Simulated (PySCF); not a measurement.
**C₇H₉N: runs on many settings**

Aim: see how C₇H₉N (`NCC1=C[C@@H]2[C@@H]3[C@H]1[C@H]23`) answers to the choice of functional, basis, grid and SCF options.

Computed with PySCF 2.14.0, with density-fitted response routines of our own, on a single molecule, in the gas phase or a continuum. Atoms are numbered from 0 throughout.

## Step 1: Starting geometry

17 atoms, charge 0, multiplicity 1; geometry from: GFN2-xTB.

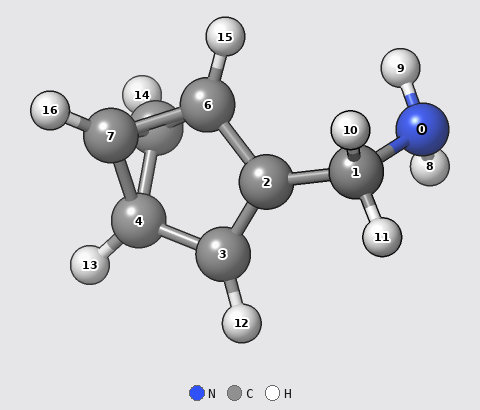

The starting geometry (nitrogen blue, carbon grey, hydrogen white), atoms numbered; sticks join atoms by distance.

## Step 2: Shielding tensors: PBE0/pcSseg-1

Job settings and geometry (Å):

```
{"job": {"kind": "nmr", "xc": "PBE0", "basis": "pcSseg-1"}, "charge": 0, "multiplicity": 1}
N      2.408226    -0.908018    -0.736230
C      1.111980    -1.529529    -0.476455
C      0.021031    -0.540695    -0.223742
C     -1.026316    -0.174878    -0.965080
C     -1.702021     0.912943    -0.204479
C     -0.657447     1.672617     0.590796
C     -0.030055     0.348929     0.979269
C     -1.476485     0.685288     1.277060
H      2.336026    -0.296822    -1.543771
H      2.676619    -0.330884     0.054756
H      1.232452    -2.182974     0.393987
H      0.860731    -2.148574    -1.341330
H     -1.362050    -0.557456    -1.908637
H     -2.595084     1.397901    -0.569435
H     -0.415247     2.703586     0.742978
H      0.703777     0.281796     1.769540
H     -2.093136     0.678799     2.150862
```

Level: GIAO PBE0/pcSseg-1 NMR shielding, non-relativistic, gas phase.

On the command line:

```
> OMP_NUM_THREADS=1 python probes_run.py task.json out
```

The driver reads the jobs from task.json and runs them one after another.

Standard output:

```text
coarse grid: 14248 points
cycle   1  E = -326.2689172561  dE =  1.609e+00  |g| = 4.373e-01  |ddm| = 3.922e+00
cycle   2  E = -326.2625364841  dE =  6.381e-03  |g| = 4.935e-01  |ddm| = 1.104e+00
cycle   3  E = -326.3193968039  dE = -5.686e-02  |g| = 4.273e-02  |ddm| = 5.594e-01
cycle   4  E = -326.3196783344  dE = -2.815e-04  |g| = 2.017e-02  |ddm| = 6.122e-02
cycle   5  E = -326.3197636190  dE = -8.528e-05  |g| = 6.515e-03  |ddm| = 2.389e-02
cycle   6  E = -326.3197716535  dE = -8.034e-06  |g| = 2.593e-03  |ddm| = 8.386e-03
final grid: 137800 points
cycle   7  E = -326.3652776902  dE = -3.969e-05  |g| = 1.046e-02  |ddm| = 5.391e-02
cycle   8  E = -326.3652477039  dE =  2.999e-05  |g| = 1.529e-02  |ddm| = 2.887e-02
cycle   9  E = -326.3653042401  dE = -5.654e-05  |g| = 2.434e-03  |ddm| = 1.684e-02
cycle  10  E = -326.3653057159  dE = -1.476e-06  |g| = 2.529e-04  |ddm| = 2.532e-03
cycle  11  E = -326.3653057286  dE = -1.275e-08  |g| = 1.041e-04  |ddm| = 3.471e-04
cycle  12  E = -326.3653057310  dE = -2.357e-09  |g| = 2.301e-05  |ddm| = 1.040e-04
cycle  13  E = -326.3653057311  dE = -1.178e-10  |g| = 3.274e-06  |ddm| = 2.900e-05
converged SCF energy = -326.3653057311

GIAO shielding tensors (ppm)
atom      isotropic    diamagn.    paramagn.     s11        s22        s33       span
  0 N      220.040     317.429     -97.389    192.044    224.470    243.606     51.561
  1 C      140.765     237.847     -97.083    116.425    146.077    159.792     43.367
  2 C       24.474     256.601    -232.127    -90.111     29.340    134.193    224.305
  3 C       54.692     247.055    -192.364    -46.417     70.593    139.899    186.316
  4 C      148.440     252.328    -103.888    120.473    124.430    200.418     79.945
  5 C      135.171     248.147    -112.976     25.921    183.255    196.337    170.416
  6 C      147.462     240.584     -93.122    118.500    125.667    198.220     79.720
  7 C      135.556     252.397    -116.841     27.030    182.449    197.190    170.160
  8 H       31.500      31.622      -0.122     26.287     28.759     39.453     13.167
  9 H       30.830      31.896      -1.066     24.826     29.816     37.849     13.023
 10 H       28.266      27.240       1.026     23.469     27.942     33.387      9.918
 11 H       28.171      27.726       0.445     22.651     28.535     33.327     10.677
 12 H       25.969      32.740      -6.771     25.097     25.420     27.391      2.294
 13 H       30.098      31.814      -1.716     24.305     26.688     39.299     14.994
 14 H       27.790      31.959      -4.169     20.989     26.320     36.061     15.072
 15 H       30.155      31.133      -0.978     24.541     28.248     37.677     13.136
 16 H       27.777      32.841      -5.064     21.075     26.189     36.069     14.994
```

Run time: 24 s. Hardware: 1 thread of Arm Neoverse V1, shared host; peak memory 0.82 GiB.

The references, computed at this level on geometries of the same kind, shield at (ppm): ¹H TMS 31.72, ¹³C TMS 186.9, ¹⁵N NH3 267.7. Their shielding less the atom's gives the shift. The references are single molecules in the gas phase, so shifts against H2O, NH3, PH3, H3PO4 or CFCl3 are not on the usual liquid scales and can be off by tens of ppm. Atoms listed in one row are averaged.

```csv
atoms,environment,σ (ppm),δ (ppm),δ scaled to CDCl3
C2,fully substituted alkene carbon,24.5,162.5,156.6
C3,alkene CH,54.7,132.2,127.1
"C5, C7",three-membered-ring carbon,135.4,51.6,48.4
C1,allylic sp3 CH2 bonded to N,140.8,46.2,43.1
C6,three-membered-ring carbon,147.5,39.5,36.6
C4,three-membered-ring carbon,148.4,38.5,35.6
H12,hydrogen on an alkene CH,25.97,5.75,5.52
"H14, H16",hydrogen on a three-membered-ring carbon,27.78,3.93,3.81
"H10, H11",hydrogen on an allylic sp3 CH2 bonded to N,28.22,3.50,3.40
H13,hydrogen on a three-membered-ring carbon,30.10,1.62,1.63
H15,hydrogen on a three-membered-ring carbon,30.16,1.56,1.58
"H8, H9",hydrogen on an amine nitrogen,31.17,0.55,–
N0,amine nitrogen,220.0,47.7,–
```

The scaled column applies a straight-line fit of computed shieldings to shifts measured in CDCl3 (root-mean-square error 0.16 ppm for H, 1.9 ppm for C).

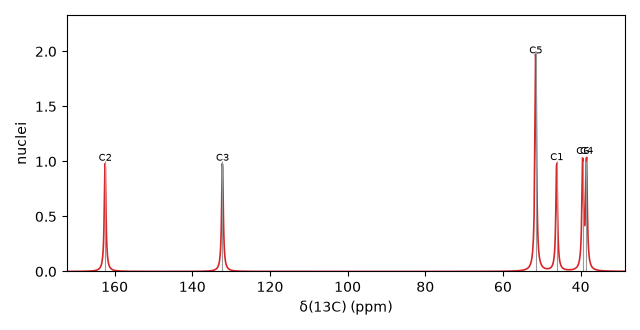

¹³C lines at the computed shifts, without couplings. Lines are broadened to a width of 0.50 ppm (Lorentzian).

The run also stored atomic charges by several schemes (e):

```csv
atoms,Mulliken,IAO,Hirshfeld,ESP fit
N0,-0.45,-0.57,-0.24,-1.02
C1,0.08,-0.15,-0.03,0.43
C2,-0.13,-0.03,-0.02,-0.24
C3,-0.02,-0.20,-0.08,-0.34
C4,-0.18,-0.13,-0.04,0.07
"C5, C7",-0.01,-0.15,-0.05,-0.22
C6,-0.23,-0.14,-0.04,-0.03
```

ESP fit charges:

N0 -1.02; C1 0.43; C2 -0.24; C3 -0.34; C4 0.07; C5 -0.20; C6 -0.03; C7 -0.24; H8 0.39; H9 0.37; H10 0.01; H11 0.01; H12 0.20; H13 0.11; H14 0.15; H15 0.15; H16 0.17

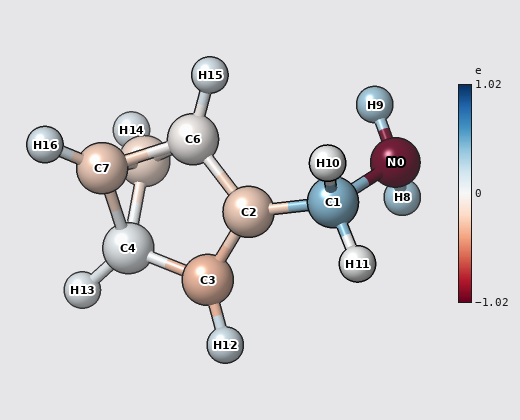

ESP fit charges, as colours on the atoms.

Mayer bond orders: N0–C1 1.03, C1–C2 1.03, C2–C3 1.78, C3–C4 0.99, C4–C5 0.91, C5–C6 0.91, C6–C7 0.92, C6–C2 0.93, C7–C4 0.91, C7–C5 0.81.

Ring of atoms C2, C3, C4, C5, C6: NICS(0) -9.2, NICS(1) -7.3, NICS(1)zz -1.1 ppm (means of both faces; NICS(1) differs between them: -11.6 and -3.0). The ring holds saturated atoms, so no π current runs round it: these values come from its σ bonds, any local π bonds and neighbouring rings, and say nothing of aromaticity.

Ring of atoms C4, C5, C7: NICS(0) -42.1, NICS(1) -11.9, NICS(1)zz -24.8 ppm (means of both faces; NICS(1) differs between them: -16.2 and -7.7). The ring holds saturated atoms, so no π current runs round it: these values come from its σ bonds, any local π bonds and neighbouring rings, and say nothing of aromaticity.

In rings of three or four atoms NICS is ruled by the nearby σ bonds, so it says little on aromaticity.

Ring of atoms C5, C6, C7: NICS(0) -42.2, NICS(1) -12.0, NICS(1)zz -24.9 ppm (means of both faces; NICS(1) differs between them: -7.7 and -16.3). The ring holds saturated atoms, so no π current runs round it: these values come from its σ bonds, any local π bonds and neighbouring rings, and say nothing of aromaticity.

In rings of three or four atoms NICS is ruled by the nearby σ bonds, so it says little on aromaticity.

## Step 3: Ultraviolet spectrum: PBE0/def2-SVPD

The job, as its differences from that of step 2:

```diff
@@ -1,2 +1,2 @@
-{"job": {"kind": "nmr", "xc": "PBE0", "basis": "pcSseg-1"}, "charge": 0, "multiplicity": 1}
+{"job": {"kind": "uv", "xc": "PBE0", "basis": "def2-SVPD", "nstates": 6, "ntriplets": 2}, "charge": 0, "multiplicity": 1}
 N      2.408226    -0.908018    -0.736230
```

Method: TDDFT PBE0/def2-SVPD, vertical, gas phase, core orbitals frozen in the response.

Standard output:

```text
coarse grid: 14248 points
cycle   1  E = -326.1020824418  dE =  1.525e+00  |g| = 4.181e-01  |ddm| = 9.774e+00
cycle   2  E = -326.0913317547  dE =  1.075e-02  |g| = 4.912e-01  |ddm| = 3.629e+00
cycle   3  E = -326.1503939128  dE = -5.906e-02  |g| = 4.211e-02  |ddm| = 2.122e+00
cycle   4  E = -326.1506826560  dE = -2.887e-04  |g| = 2.113e-02  |ddm| = 2.023e-01
cycle   5  E = -326.1507819390  dE = -9.928e-05  |g| = 5.702e-03  |ddm| = 7.122e-02
cycle   6  E = -326.1507888188  dE = -6.880e-06  |g| = 1.516e-03  |ddm| = 2.637e-02
final grid: 137800 points
cycle   7  E = -326.1951146394  dE = -4.639e-05  |g| = 8.964e-03  |ddm| = 2.971e-01
cycle   8  E = -326.1951003803  dE =  1.426e-05  |g| = 1.182e-02  |ddm| = 7.004e-02
cycle   9  E = -326.1951353589  dE = -3.498e-05  |g| = 1.716e-03  |ddm| = 3.806e-02
cycle  10  E = -326.1951360908  dE = -7.319e-07  |g| = 3.196e-04  |ddm| = 5.279e-03
cycle  11  E = -326.1951361143  dE = -2.348e-08  |g| = 1.024e-04  |ddm| = 1.448e-03
cycle  12  E = -326.1951361167  dE = -2.381e-09  |g| = 2.509e-05  |ddm| = 3.212e-04
cycle  13  E = -326.1951361168  dE = -1.520e-10  |g| = 2.860e-06  |ddm| = 1.131e-04
converged SCF energy = -326.1951361168

Static polarisability (au): isotropic 81.166, principal 68.665 79.076 95.757

Singlet excitations
state   eV       nm        f      main configurations
  1   5.4624    227.0   0.13089   H->L 0.96
  2   5.8834    210.7   0.01913   H->L+1 0.94
  3   6.0060    206.4   0.00853   H-1->L 0.92
  4   6.3143    196.4   0.00745   H->L+2 0.83
  5   6.3258    196.0   0.00448   H-2->L 0.84, H->L+2 0.09
  6   6.4818    191.3   0.00442   H->L+3 0.74, H->L+4 0.21

Triplet excitations (Tamm-Dancoff, eV): 3.5447 5.5963
```

Run time: 48 s. Hardware: 1 thread of Arm Neoverse V1, shared host; peak memory 0.96 GiB.

Frontier orbitals and where they lie:

```csv
orbital,eV,atoms
HOMO−3,-8.71,"C6 25 %, C4 23 %, C7 18 %"
HOMO−2,-7.71,"C7 30 %, C5 29 %, C6 8 %"
HOMO−1,-7.03,"N0 51 %, C1 13 %, C2 10 %"
HOMO,-6.09,"C3 28 %, C2 25 %, N0 13 %"
LUMO,0.23,"C3 27 %, C2 25 %, C7 7 %"
LUMO+1,0.86,"H15 14 %, C5 10 %, C6 10 %"
LUMO+2,1.26,"H16 15 %, C7 13 %, H13 12 %"
```

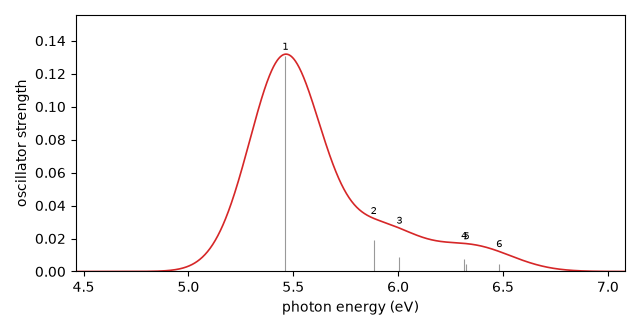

Absorption spectrum from the 6 singlet states computed; above the last one it falls off for lack of states. Lines are broadened to a width of 0.40 eV (Gaussian).

Further results of this job:

```csv
property,computed
dipole moment (D),2.03
polarisability (Å³),12.03
HOMO–LUMO gap (eV),6.32
−ε(HOMO) (eV),6.09
```

## Step 4: Shielding tensors: PBE0/3-21G in methanol

The job, as its differences from that of step 3:

```diff
@@ -1,2 +1,2 @@
-{"job": {"kind": "uv", "xc": "PBE0", "basis": "def2-SVPD", "nstates": 6, "ntriplets": 2}, "charge": 0, "multiplicity": 1}
+{"job": {"kind": "nmr", "xc": "PBE0", "basis": "3-21G", "solvent": "methanol", "pop": true, "scf": {"guess": "vsap"}}, "charge": 0, "multiplicity": 1}
 N      2.408226    -0.908018    -0.736230
```

Level: GIAO PBE0/3-21G NMR shielding, non-relativistic, IEF-PCM methanol.

Standard output:

```text
final grid: 137800 points
cycle   1  E = -323.1953625879  dE =  1.668e-02  |g| = 2.293e+00  |ddm| = 7.410e+00
cycle   2  E = -323.0756750362  dE =  1.197e-01  |g| = 2.464e+00  |ddm| = 7.694e+00
cycle   3  E = -324.5359797998  dE = -1.460e+00  |g| = 5.025e-01  |ddm| = 3.870e+00
cycle   4  E = -324.5901416197  dE = -5.416e-02  |g| = 1.913e-01  |ddm| = 8.795e-01
cycle   5  E = -324.5995444616  dE = -9.403e-03  |g| = 3.616e-02  |ddm| = 2.522e-01
cycle   6  E = -324.5998446633  dE = -3.002e-04  |g| = 4.884e-03  |ddm| = 4.296e-02
cycle   7  E = -324.5998502048  dE = -5.542e-06  |g| = 1.105e-03  |ddm| = 6.920e-03
cycle   8  E = -324.5998504888  dE = -2.840e-07  |g| = 2.096e-04  |ddm| = 1.779e-03
cycle   9  E = -324.5998505015  dE = -1.276e-08  |g| = 2.866e-05  |ddm| = 4.666e-04
cycle  10  E = -324.5998505017  dE = -2.002e-10  |g| = 1.684e-05  |ddm| = 7.563e-05
converged SCF energy = -324.5998505017

GIAO shielding tensors (ppm)
atom      isotropic    diamagn.    paramagn.     s11        s22        s33       span
  0 N      247.019     321.784     -74.764    226.109    253.559    261.390     35.281
  1 C      169.408     236.689     -67.281    145.887    175.730    186.607     40.720
  2 C       72.461     239.116    -166.655    -17.952     78.178    157.156    175.108
  3 C       93.298     246.704    -153.406      9.580    105.832    164.482    154.902
  4 C      174.355     252.677     -78.323    150.114    154.928    218.022     67.908
  5 C      163.006     251.279     -88.273     65.820    203.445    219.753    153.933
  6 C      173.118     232.394     -59.276    147.710    155.924    215.720     68.010
  7 C      163.220     261.030     -97.810     66.536    202.971    220.153    153.617
  8 H       33.149      29.703       3.447     27.339     30.102     42.006     14.667
  9 H       32.596      29.563       3.033     26.033     31.167     40.589     14.556
 10 H       29.542      27.400       2.142     24.417     29.069     35.140     10.724
 11 H       29.390      28.180       1.210     23.514     29.375     35.282     11.768
 12 H       27.318      29.824      -2.506     26.231     26.613     29.109      2.877
 13 H       31.436      34.213      -2.777     25.695     27.342     41.272     15.577
 14 H       29.147      32.743      -3.597     22.998     27.148     37.294     14.296
 15 H       31.388      28.577       2.811     25.421     29.113     39.629     14.209
 16 H       29.172      35.185      -6.013     23.053     27.119     37.344     14.291
```

Wall time 10 s (1 thread of Arm Neoverse V1, shared host); peak memory 0.72 GiB.

Key values: σ C2 72.5, C3 93.3, C5 163.1, C1 169.4, H12 27.32, H14 29.16 ppm (means over like atoms).

## Step 5: Shielding tensors: OLYP/pcSseg-1

The job, as its differences from that of step 4:

```diff
@@ -1,2 +1,2 @@
-{"job": {"kind": "nmr", "xc": "PBE0", "basis": "3-21G", "solvent": "methanol", "pop": true, "scf": {"guess": "vsap"}}, "charge": 0, "multiplicity": 1}
+{"job": {"kind": "nmr", "xc": "OLYP", "basis": "pcSseg-1", "pop": false, "scf": {"aux": "def2-qzvpp-jkfit", "conv": 1e-08}}, "charge": 0, "multiplicity": 1}
 N      2.408226    -0.908018    -0.736230
```

With the program's defaults for keys left out, this is: GIAO OLYP/pcSseg-1 NMR shielding, non-relativistic, gas phase.

Standard output:

```text
final grid: 137800 points
cycle   1  E = -326.5315265635  dE =  1.249e+00  |g| = 5.895e-01  |ddm| = 3.991e+00
cycle   2  E = -326.4085661751  dE =  1.230e-01  |g| = 9.266e-01  |ddm| = 2.021e+00
cycle   3  E = -326.6271823969  dE = -2.186e-01  |g| = 6.989e-02  |ddm| = 1.316e+00
cycle   4  E = -326.6279898086  dE = -8.074e-04  |g| = 3.470e-02  |ddm| = 1.026e-01
cycle   5  E = -326.6282281492  dE = -2.383e-04  |g| = 1.469e-02  |ddm| = 4.499e-02
cycle   6  E = -326.6282665826  dE = -3.843e-05  |g| = 8.586e-03  |ddm| = 2.234e-02
cycle   7  E = -326.6282858110  dE = -1.923e-05  |g| = 8.501e-04  |ddm| = 9.049e-03
cycle   8  E = -326.6282859449  dE = -1.340e-07  |g| = 4.139e-04  |ddm| = 1.513e-03
cycle   9  E = -326.6282859852  dE = -4.030e-08  |g| = 1.127e-04  |ddm| = 5.770e-04
cycle  10  E = -326.6282859883  dE = -3.045e-09  |g| = 2.079e-05  |ddm| = 1.890e-04
converged SCF energy = -326.6282859883

GIAO shielding tensors (ppm)
atom      isotropic    diamagn.    paramagn.     s11        s22        s33       span
  0 N      212.128     315.937    -103.810    183.020    214.386    238.977     55.956
  1 C      134.831     239.361    -104.530    109.716    139.910    154.867     45.151
  2 C       29.355     255.509    -226.154    -74.324     31.044    131.346    205.670
  3 C       59.613     244.451    -184.837    -30.239     72.585    136.493    166.732
  4 C      144.323     250.491    -106.168    116.885    120.700    195.382     78.497
  5 C      133.146     246.122    -112.976     29.015    178.199    192.224    163.209
  6 C      143.541     239.555     -96.014    115.317    122.254    193.053     77.736
  7 C      133.423     249.793    -116.371     29.876    177.158    193.235    163.359
  8 H       31.578      31.783      -0.205     26.729     29.076     38.930     12.201
  9 H       30.853      32.069      -1.216     25.215     30.035     37.307     12.092
 10 H       28.189      27.541       0.648     23.492     28.071     33.003      9.510
 11 H       28.135      27.954       0.181     22.753     28.701     32.953     10.200
 12 H       26.231      33.338      -7.106     25.481     25.938     27.275      1.794
 13 H       30.062      31.905      -1.843     24.556     26.981     38.650     14.093
 14 H       27.857      32.180      -4.323     20.981     26.918     35.673     14.692
 15 H       30.115      31.832      -1.717     24.850     28.441     37.052     12.202
 16 H       27.843      32.915      -5.073     21.081     26.781     35.666     14.585
```

Run time: 36 s. Hardware: 1 thread of Arm Neoverse V1, shared host; peak memory 0.62 GiB.

This run: δ C2 154.0, C3 123.7, C5 50.0, C1 48.5, H12 5.51, H14 3.89 ppm (means over like atoms).

(Continued in part 2 of 2.)
